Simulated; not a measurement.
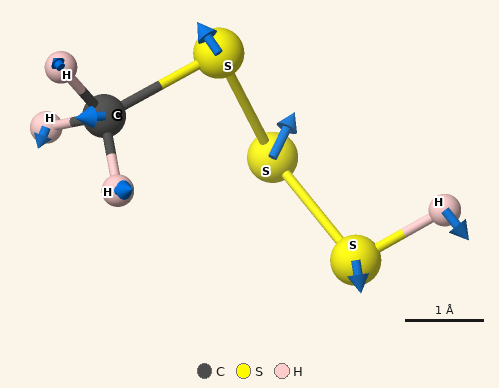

This is a relaxation of CH4S3 (coarse preliminary run). The starting structure is drawn; blue arrows show the displacements, magnified 5 times. The two geometries are superimposed by the best rigid fit.

A ball-and-stick model, seen from a free direction.

The start comes from a force field.

Computed with an electronic-structure code, RKS PBE-D4/def2-SVP.

Input
```yaml
crystal:
  periodic: [false, false, false]
  atoms:
    - {symbol: C, position_ang: [-0.319700, 1.292100, -0.409200]}
    - {symbol: S, position_ang: [0.825200, 0.584000, 0.708700]}
    - {symbol: S, position_ang: [1.224400, -1.175400, -0.262100]}
    - {symbol: S, position_ang: [-0.145600, -2.456500, 0.343100]}
    - {symbol: H, position_ang: [0.079900, 1.485000, -1.424800]}
    - {symbol: H, position_ang: [-0.669100, 2.326500, -0.025800]}
    - {symbol: H, position_ang: [-1.235000, 0.715800, -0.505700]}
    - {symbol: H, position_ang: [0.331900, -2.828500, 1.519900]}
basis:
  gaussian: {orbitals: def2-SVP}
hamiltonian: {xc: pbe, dispersion: d4}
relax: {f_tol: 0.03, max_steps: 200}
```

**Which element moves most?**

Sulfur: up to 0.14 Å, against 0.10 Å for hydrogen.

**What did the optimiser do to the structure, and how much energy did it gain?**

Over 7 geometry steps the energy falls by 0.339 eV. The largest force component goes from 2.5 to 0.028 eV/Å. The largest move after the best rigid fit is that of S3, 0.14 Å. By element the largest moves are S 0.14 Å, H 0.10 Å, C 0.08 Å. Among the contacts that change: S3–S4 1.971 → 2.110 Å, C1–S2 1.750 → 1.825 Å, C1–H6 1.157 → 1.109 Å, S4–H8 1.323 → 1.369 Å. Among the angles between lasting bonds that change: H5–C1–H6 104.9° → 109.6°, H6–C1–H7 104.4° → 109.0°, S2–C1–H6 110.3° → 106.4°. The run took roughly 16 core-seconds on a shared host.
